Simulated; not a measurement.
# Where in k electrons pass: Pd(110) / 3 x (3 Pt(110), 3 Pd(110)) / Pd(110)

Electrons pass Pd(110) / 3 x (3 Pt(110), 3 Pd(110)) / Pd(110) along the stacking direction (PBE). Each point is one wave vector in the plane, which is kept on the way through; one spin is counted, at 0.01 eV from the Fermi level. The mesh has 26 × 18 points. All parts share one lattice in the plane, so those that would have another are stretched or squeezed there. The atoms stand where they were built, without relaxation. Spin–orbit coupling is left out.

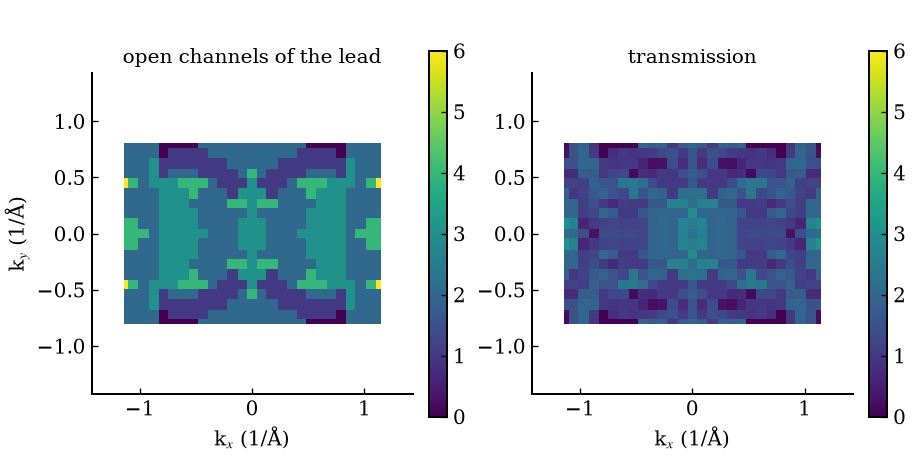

Averaged over the zone the lead offers 2.20 channels a cell and 1.4 pass, 64 %.

Unless a measurement is named, the values are calculated.

Run time: 21 min on 4 threads of Arm Neoverse V1, shared host (SCF and transmission, PBE, Pd19Pt9, 28 atoms, k-mesh 14×10×1, cutoff 420 eV).
